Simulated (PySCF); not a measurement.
Run report: C4H9AsBN, excited-state calculation

C4H9AsBN, computed with TDDFT PBE0/def2-SVPD, vertical, gas phase, core orbitals frozen in the response (PySCF 2.14.0).

The geometry comes from this level: GFN2-xTB.

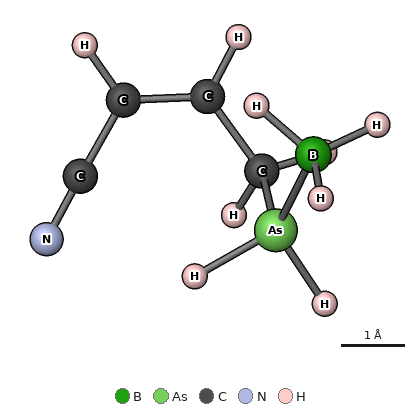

The structure (ball-and-stick view, seen at a tilt). Bond lengths as drawn: As–B 2.06 Å, As–C 1.99 Å, As–H 1.48 to 1.49 Å, B–H 1.19 Å, C–C 1.34 to 1.48 Å, C–H 1.08 to 1.09 Å and C–N 1.15 Å.

### Results in brief

```tsv
quantity	value
outcome	converged
total energy	−2472.243855 hartree
HOMO	−8.15 eV
LUMO	−2.06 eV
dipole moment	3.21 D
mean polarisability	100.66 a.u.
lowest singlet excitation	5.48 eV
hardware	1 CPU thread, shared host
wall time	57 s
peak memory	0.89 GiB
```

### Remarks

Spin–orbit coupling is left out, which matters for the heavy atoms.

### Input
```
{"job": {"kind": "uv", "xc": "PBE0", "basis": "def2-SVPD", "nstates": 6, "ntriplets": 2}, "charge": 0, "multiplicity": 1}
B     -2.478635     0.479807    -0.087062
As    -0.979872    -0.852049    -0.550048
C      0.528579    -0.893769     0.747494
C      1.000742     0.493482     0.965775
C      1.860222     1.115983     0.150185
C      2.400094     0.469434    -0.975948
N      2.821606    -0.076080    -1.894340
H     -2.820644     0.136425     1.002222
H     -3.313558     0.374469    -0.922659
H     -1.893112     1.520929    -0.102647
H     -1.170009    -2.328247    -0.672690
H     -0.194907    -0.741436    -1.803773
H      1.314503    -1.527251     0.331294
H      0.152923    -1.330797     1.678169
H      0.586107     1.031989     1.808722
H      2.178361     2.136055     0.313896
```

The first line tells a small driver script what to run in PySCF; the rest is the geometry in Å.

Run as:
```bash
OMP_NUM_THREADS=1 python <driver script> task.json out
```

### What the program printed
```
coarse grid: 60600 points
cycle   1  E = -2472.1634144161  dE =  4.913e-03  |g| = 5.372e-01  |ddm| = 6.015e+00
cycle   2  E = -2472.0541493261  dE =  1.093e-01  |g| = 8.885e-01  |ddm| = 2.153e+00
cycle   3  E = -2472.2312238242  dE = -1.771e-01  |g| = 2.293e-01  |ddm| = 1.377e+00
cycle   4  E = -2472.2435097591  dE = -1.229e-02  |g| = 3.756e-02  |ddm| = 3.375e-01
cycle   5  E = -2472.2438250120  dE = -3.153e-04  |g| = 8.182e-03  |ddm| = 8.773e-02
cycle   6  E = -2472.2438406859  dE = -1.567e-05  |g| = 1.590e-03  |ddm| = 2.193e-02
cycle   7  E = -2472.2438412582  dE = -5.722e-07  |g| = 4.088e-04  |ddm| = 4.690e-03
final grid: 128456 points
cycle   8  E = -2472.2438549048  dE = -4.513e-08  |g| = 5.695e-04  |ddm| = 1.328e-02
cycle   9  E = -2472.2438547554  dE =  1.495e-07  |g| = 9.308e-04  |ddm| = 3.066e-03
cycle  10  E = -2472.2438549961  dE = -2.407e-07  |g| = 1.045e-04  |ddm| = 1.786e-03
cycle  11  E = -2472.2438549992  dE = -3.108e-09  |g| = 1.314e-05  |ddm| = 2.101e-04
cycle  12  E = -2472.2438549992  dE = -1.182e-11  |g| = 1.167e-05  |ddm| = 3.830e-05
```

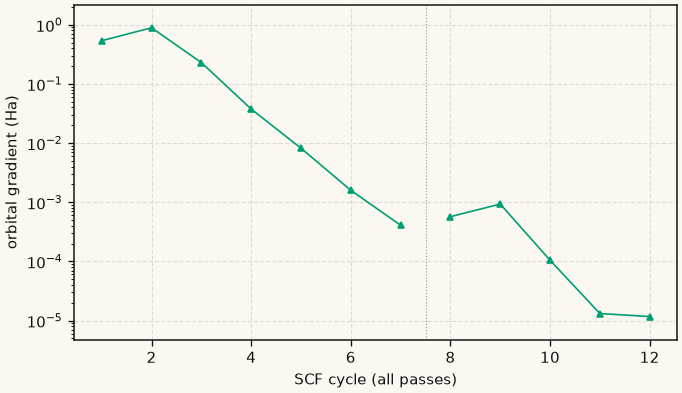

Convergence of the self-consistent field: orbital gradient against the SCF cycle. The dotted line marks the change from a coarse to the final integration grid. The first 7 cycles use a coarse grid, the final grid takes over at cycle 8, and the field converges after 12 cycles in all.

```
converged SCF energy = -2472.2438549992

Static polarisability (au): isotropic 100.658, principal 84.643 95.960 121.370

Singlet excitations
state   eV       nm        f      main configurations
  1   5.4756    226.4   0.24323   H->L 0.89
  2   5.7009    217.5   0.00048   H-1->L 0.97
  3   5.7796    214.5   0.00413   H-2->L 0.83, H-3->L 0.15
  4   6.1181    202.7   0.08893   H-3->L 0.75, H-2->L 0.12
  5   6.2770    197.5   0.00292   H-4->L 0.93
  6   6.7010    185.0   0.00228   H->L+2 0.45, H->L+1 0.41

Triplet excitations (Tamm-Dancoff, eV): 3.4656 5.6309
```

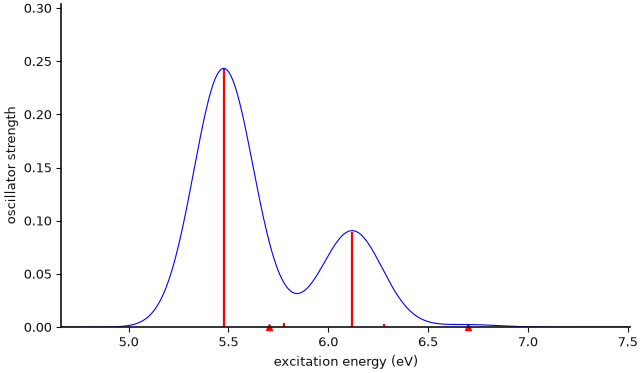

Computed excitations as sticks (degenerate states added up, dark ones marked on the axis), with a Gaussian envelope of 0.35 eV full width at half maximum, scaled to the tallest. Of the 6 states the lowest lies at 5.48 eV (f = 0.243); the strongest line is at 5.48 eV, or 226 nm (f = 0.243).

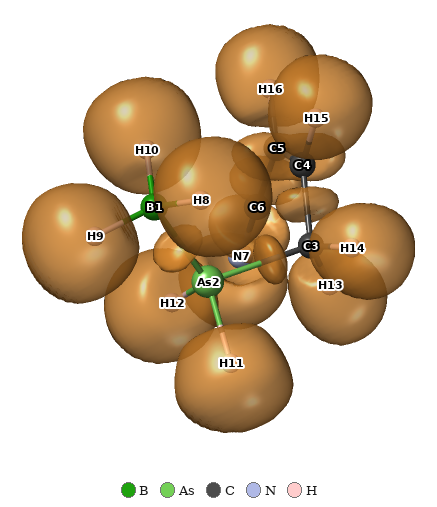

Isosurface of the electron localisation function at 0.8 (orange), seen at an oblique angle. Core shells and regions of very low density are left out. Profiles from the grid: C–N (1.15 Å): the ELF peaks at about 0.85 between the atoms (a double or triple bond). C–C (1.34 Å): the ELF peaks at about 0.95 between the atoms (a multiple bond by its length, whose ELF region spreads away from the axis).

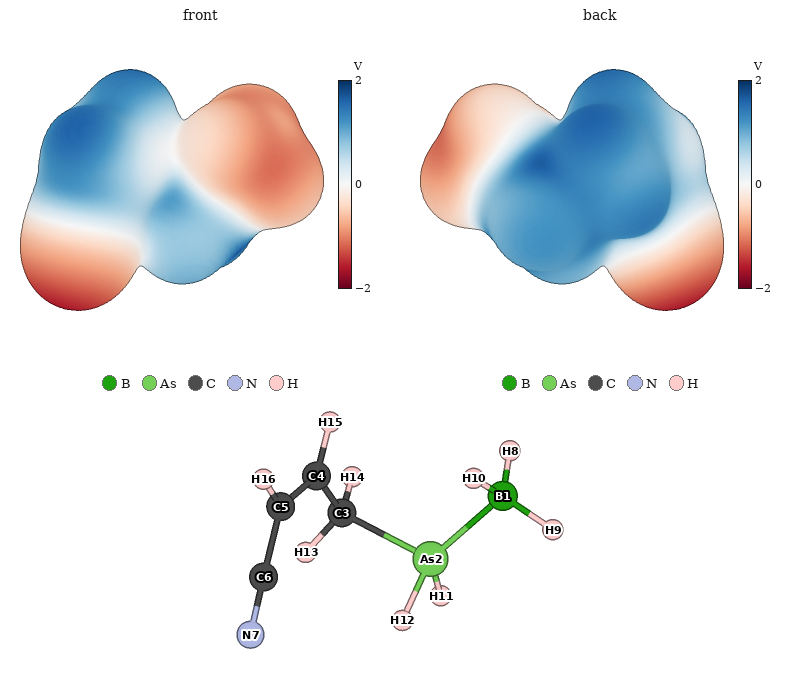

The electrostatic potential painted on the density surface at 0.002 e/bohr³, seen at a tilt and from behind; the colour scale runs from red (negative) to blue (positive). The bare structure is drawn below in the same view. A positive charge is drawn to the negative regions and a negative charge to the positive ones. Its dipole moment is 3.21 D.

Hardware: one thread of Arm Neoverse V1. The machine was shared with other jobs.
